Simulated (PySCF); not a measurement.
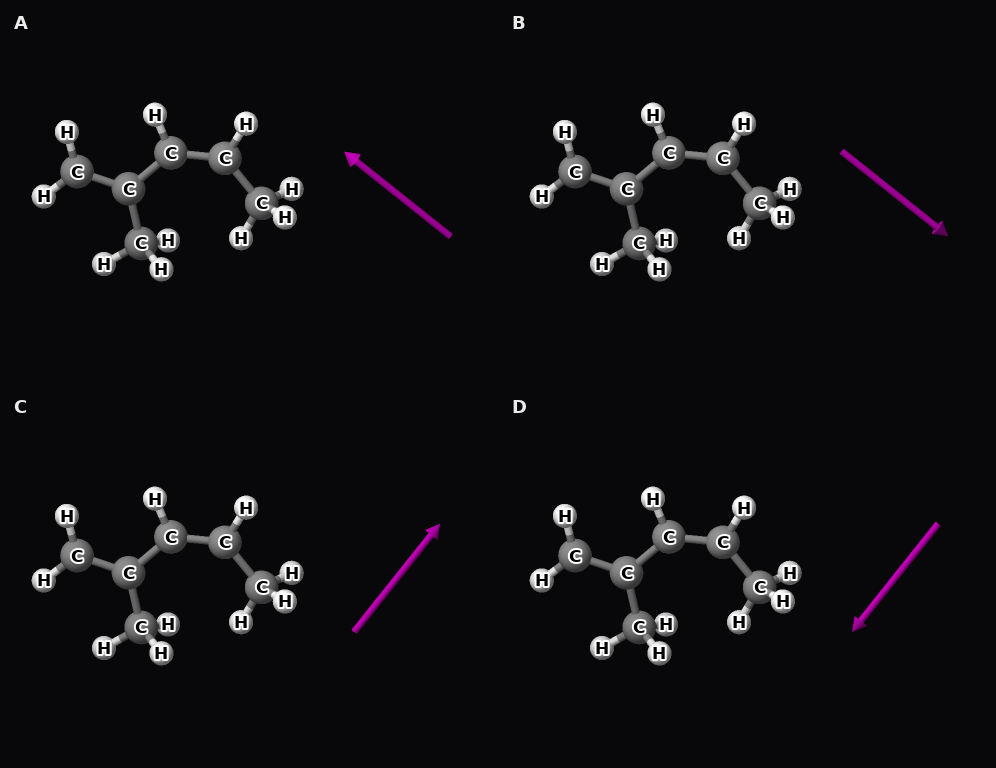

The same molecule four times, each with an arrow. Computed geometry: PBE0-D3(BJ)/def2-SVP optimisation. No frequency run is at hand to confirm it as a minimum. Level of theory: BHandHLYP/aug-pcX-1 (pcseg-1 on H), gas phase (PySCF 2.14.0).

> Which arrow points along the dipole moment, from the negative to the positive end?

B. The dipole moment is 0.72 D.

Time and hardware: the PySCF run behind this (16 atoms in its input) took 52 s on one thread (processor not recorded).
